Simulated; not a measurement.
# 1T-HgF2 monolayer in a perpendicular field, part 4 of 4

What dipole does a perpendicular field induce in the 1T-HgF2 monolayer, and does the gap follow? A positive field points along +c.

Plane-wave DFT, PBE-D3(BJ), built-in PAW (the session's first sound run).

So far. Step 20 (Same geometry, cutoff 420 eV, functional HSE06 (run 2)): The dipole is -0.0151 e·Å. Step 22 (Response at this level): The induced dipole is that of a conductor 2.35 Å thick.

## 23. The same run with other settings: scf.n_extra_bands = 1

This step: plane-wave DFT, PBE-D3(BJ), built-in PAW.

A run with a changed input: it repeats the earlier run at 0.05 V/Å with scf.n_extra_bands to 1.

input.yaml reads:

```yaml
crystal:
  lattice:
    - [3.6658962424, 0.0, 0.0]
    - [-1.8329481212, 3.1747592735, 0.0]
    - [0.0, 0.0, 20.0292834572]
  atoms:
    - { symbol: F, position: [0.6666666667, 0.3333333333, 0.4493420855] }
    - { symbol: Hg, position: [0.0, 0.0, 0.5] }
    - { symbol: F, position: [0.3333333333, 0.6666666667, 0.5506579145] }
kpoints:
  mp_grid: { grid: [18, 18, 1] }
  band_path:
    path: [[0, 0, 0], [0.5, 0, 0], [0.33333333, 0.33333333, 0], [0, 0, 0]]
    npoints: 16
hamiltonian:
  xc: pbe
  dispersion: d3bj
scf:
  occupations: { method: fermi_dirac, width: 0.05 }
  convergence: { dr2_threshold: 1.0e-10 }
  n_extra_bands: 1
efield:
  axis: 3
  dipole_correction: true
  ramp_position: 0.97
  ramp_width: 0.06
  amplitude: 0.05
output:
  write_potential: true
  write_density: true
  volumetric_format: npy
```

Command:

```sh
$ dft run input.yaml --threads 2 --pin off --max-ram 3072MiB --backend cpu --events-out ev --progress --plain --runs-dir out
```

Numbers of over 12 decimals in the logs are rounded to 6 here.

Log:

```text
[...]
Crystal: 3 atoms, lattice volume = 233.108 Å³
Basis set: ecut = 420 eV, 4531 PW (Γ)
Bands: 18, of which v1, the nominal top of the filled ones, is band 17 counted from 1 (16 counted from 0)
Symmetry: 6 space group operations
k-points: 37 of 324 (time reversal used)
[...]
SCF iter   1: F=—  HF=-15430.839069 eV  |F-HF|=—  |Δ(HF+E_count)|=         —  Δρ=5.16e-2  dr2=6.48e0  ethr=3.10e-3  p=0.010 e·Å  D=8.07e-3 V/Å  ΔV_dip=-0.16 eV  dr2_dipole=1.57e-5  V_vac-E_F(+/−)=7.47/6.73 eV  ⟨swp⟩=6.3  Hψ=3156  notcnv=0
[...]
SCF iter  11: F=-15428.909140 eV  HF=-15428.909140 eV  |F-HF|=5.46e-12  |Δ(HF+E_count)|=  1.20e-10  Δρ=1.01e-7  dr2=2.61e-11  ethr=1.00e-12  p=0.008 e·Å  D=6.27e-3 V/Å  ΔV_dip=-0.13 eV  dr2_dipole=9.18e-13  V_vac-E_F(+/−)=7.57/6.79 eV  ⟨swp⟩=3.0  Hψ=1848  notcnv=0
SCF 1 converged in 11 iterations: F = -15428.909140 eV  dr2 = 2.61e-11
[...]
SCF converged after 11 iterations
Free energy (F): -15428.909140 eV
[...]
Internal energy: -15428.909140 eV  (E = F + TS)
E sigma→0 (E₀):  -15428.909140 eV
Fermi energy:    -4.402910 eV
Dipole field:    D = 0.006271 V/Å  (p = 0.008079 e·Å, saw-weighted, corrected)
Work function:   not extracted (applied field tilts the vacuum); planar V_es + V_field profile in the machine report
[...]
--- Band table (eV; the first three rows and the last of 37) ---
  k-point 0: bands = [... 13 lower, -7.2916, -6.9276, -5.3901, -5.3901, -3.5298]
  k-point 1: bands = [... 13 lower, -7.1387, -6.9126, -5.4372, -5.4025, -3.4539]
  k-point 2: bands = [... 13 lower, -7.0219, -6.8727, -5.5690, -5.4357, -3.2354]
  k-point 36: bands = [... 13 lower, -7.3498, -7.3452, -6.0048, -6.0014, -0.5028]
```

Elapsed: 8.6 s, on 2 threads of Intel Xeon Platinum 8375C at 2.90GHz (Ice Lake), shared host; peak memory 0.53 GiB.

This step gave:

- gap on the k-mesh: 1.860 eV
- dipole along the normal: 0.008079 e·Å
- gap along the path: 1.860 eV
- smallest direct gap along the path: 1.860 eV
- gap, the smaller of path and mesh: 1.860 eV

Electronic bands along the path, in eV, zero at the Fermi level of the run, which the smearing sets inside the gap:

| point | band 14 | band 15 | band 16 | band 17 | band 18 |
| --- | --- | --- | --- | --- | --- |
| Γ | -2.89 | -2.52 | -0.99 | -0.99 | 0.87 |
| M | -3.53 | -2.71 | -1.69 | -1.14 | 3.60 |
| K | -2.95 | -2.94 | -1.60 | -1.60 | 3.90 |
| Γ | -2.89 | -2.52 | -0.99 | -0.99 | 0.87 |

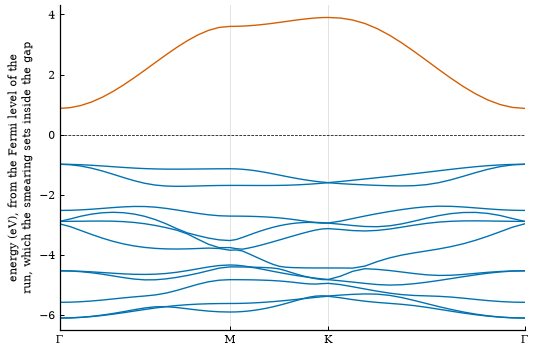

Electronic bands along the path; lines of filled and empty bands in two colours.

| quantity | this run | earlier run | difference |
| --- | --- | --- | --- |
| dipole along the normal (e·Å) | 0.008079 | 0.008078 | 9.6e-7 |
| gap along the path (eV) | 1.860 | 1.860 | 1.0e-6 |
| smallest direct gap along the path (eV) | 1.860 | 1.860 | 1.0e-6 |
| gap on the k-mesh (eV) | 1.860 | 1.860 | 7.9e-7 |

Nothing in the table moves by 0.01 in its unit (for the dipole 0.5 % and 5e-5 e·Å).

## 24. The same run with other settings

Another changed input: it repeats the earlier run at 0.05 V/Å with kpoints.mp_grid.grid from [18, 18, 1] to [6, 6, 1].

Edit input.yaml of step 23 so:

```diff
@@ -10,3 +10,3 @@
 kpoints:
-  mp_grid: { grid: [18, 18, 1] }
+  mp_grid: { grid: [6, 6, 1] }
   band_path:
@@ -20,3 +20,2 @@
   convergence: { dr2_threshold: 1.0e-10 }
-  n_extra_bands: 1
 efield:
```

Log:

```text
[...]
Crystal: 3 atoms, lattice volume = 233.108 Å³
Basis set: ecut = 420 eV, 4531 PW (Γ)
Bands: 21, of which v1, the nominal top of the filled ones, is band 17 counted from 1 (16 counted from 0)
Symmetry: 6 space group operations
k-points: 7 of 36 (time reversal used)
[...]
SCF iter   1: F=—  HF=-15430.839380 eV  |F-HF|=—  |Δ(HF+E_count)|=         —  Δρ=5.17e-2  dr2=6.49e0  ethr=3.10e-3  p=0.010 e·Å  D=8.07e-3 V/Å  ΔV_dip=-0.16 eV  dr2_dipole=1.53e-5  V_vac-E_F(+/−)=7.50/6.76 eV  ⟨swp⟩=6.1  Hψ=703  notcnv=0
[...]
SCF iter  11: F=-15428.909237 eV  HF=-15428.909237 eV  |F-HF|=2.91e-11  |Δ(HF+E_count)|=  1.44e-10  Δρ=1.66e-7  dr2=3.88e-11  ethr=1.00e-12  p=0.008 e·Å  D=6.27e-3 V/Å  ΔV_dip=-0.13 eV  dr2_dipole=1.53e-14  V_vac-E_F(+/−)=7.59/6.81 eV  ⟨swp⟩=4.0  Hψ=429  notcnv=0
SCF 1 converged in 11 iterations: F = -15428.909237 eV  dr2 = 3.88e-11
[...]
SCF converged after 11 iterations
Free energy (F): -15428.909237 eV
[...]
Internal energy: -15428.909237 eV  (E = F + TS)
E sigma→0 (E₀):  -15428.909237 eV
Fermi energy:    -4.429075 eV
Dipole field:    D = 0.006271 V/Å  (p = 0.008078 e·Å, saw-weighted, corrected)
Work function:   not extracted (applied field tilts the vacuum); planar V_es + V_field profile in the machine report
[...]
--- Band table (eV; the first three rows and the last of 7) ---
  k-point 0: bands = [... 13 lower, -7.2916, -6.9275, -5.3900, -5.3900, -3.5298, 1.0596, 2.4796, 3.0879]
  k-point 1: bands = [... 13 lower, -6.9905, -6.8243, -5.7562, -5.4792, -2.9001, 1.5650, 2.8677, 3.4567]
  k-point 2: bands = [... 13 lower, -7.4767, -6.8927, -6.1231, -5.5532, -1.5826, 2.7191, 3.6513, 4.3019]
  k-point 6: bands = [... 13 lower, -7.3497, -7.3451, -6.0048, -6.0014, -0.5028, 4.3698, 4.5673, 4.5790]
```

Run time: 4.9 s. Hardware: 2 threads; peak memory 0.45 GiB; 9.5 s of CPU time.

| quantity | this run | earlier run | difference |
| --- | --- | --- | --- |
| dipole along the normal (e·Å) | 0.008078 | 0.008078 | -5.1e-8 |
| gap along the path (eV) | 1.860 | 1.860 | -1.8e-5 |
| smallest direct gap along the path (eV) | 1.860 | 1.860 | -1.8e-5 |
| gap on the k-mesh (eV) | 1.860 | 1.860 | -1.9e-5 |

Nothing in the table moves by 0.01 in its unit (for the dipole 0.5 % and 5e-5 e·Å).

The change did no harm here.

## 25. Outcome

| Property | Result |
| --- | --- |
| gap without field | 1.86 eV |
| ionisation energy, upper face | 8.18 eV |
| electron affinity, upper face | 6.32 eV |
| equivalent conductor thickness, atoms held | 2.51 Å |
| equivalent conductor thickness, LDA | 2.52 Å |
| equivalent conductor thickness, PBE | 2.51 Å |
| equivalent conductor thickness, r2SCAN | 2.43 Å |
| equivalent conductor thickness, HSE06 | 2.35 Å |

In words: The induced dipole equals that of a perfect conductor 2.51 Å thick, while the outer atoms lie 2.03 Å apart; an out-of-plane ε follows only once a thickness t is chosen, by 1 − 1/ε = 2.51 Å / t. The gap stays within 0.01 eV of 1.86 eV over the fields run, up to 0.3 V/Å in size. Across the functionals the thickness runs from 2.35 to 2.52 Å; those runs use a coarser k-mesh, so they are to be compared with each other. Semilocal functionals give gaps that are too small, and excitons are not included. Spin-orbit coupling is left out, which matters for the bands of elements this heavy.

[Logs are printed without paths, hosts, clocks, repeated set-up lines and the standing remarks that a program may print on its own settings, such as how far it seeks lower states.]

[Hosts, paths, dates, database ids (printed as entryN), source tags and the programs' standing remarks are cut or masked in the printed files.]

[Maps of the electrostatic potential energy from the program leave out the sawtooth potential of an applied field or a dipole correction, so their vacuum need not be flat; planar profiles and work functions include it.]
